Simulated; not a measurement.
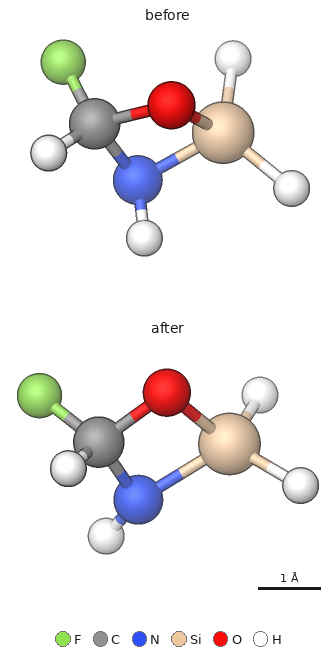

The structure of CH₄FNOSi before (top) and after (bottom) a relaxation, at one scale.

A ball-and-stick model, seen at a tilt.

The run was meant to prepare an end point of a later path (hydrogen shift) calculation, from a guessed geometry; whether the relaxed structure still is that end point isn't judged here.

Computed with RKS B3LYP-D4/def2-SVP. (no spin polarisation; force threshold 0.02 eV/Å; at most 50 steps)

### Describe what moved and what it gained.

An H atom moves most after the best rigid fit: 1.15 Å. Largest moves by element: H 1.15 Å, F 0.54 Å, O 0.48 Å, C 0.18 Å, N 0.17 Å, Si 0.12 Å. Among the contacts that change: N–Si 1.598 → 1.737 Å, C–F 1.307 → 1.375 Å, H–Si 1.556 → 1.489 Å, C–O 1.466 → 1.408 Å. Among the angles between lasting bonds that change: Si–N–H 106.5° → 142.4°, H–Si–H 121.5° → 109.0°, C–N–H 111.0° → 122.4°. After 16 accepted moves (17 points after the start) the energy has fallen by 162.9 kJ/mol. The largest force component goes from 7.4 to 0.011 eV/Å. The line search rejected the trial step at point 13 of the run, counted from 0.

Time and hardware: the B3LYP-D4/def2-SVP relaxation behind this (9 atoms in its input) took 61 s on 2 threads of Intel Xeon Platinum 8488C (Sapphire Rapids), with a peak memory of 0.19 GiB. The host was shared, so the time is rough. The program was a development build.
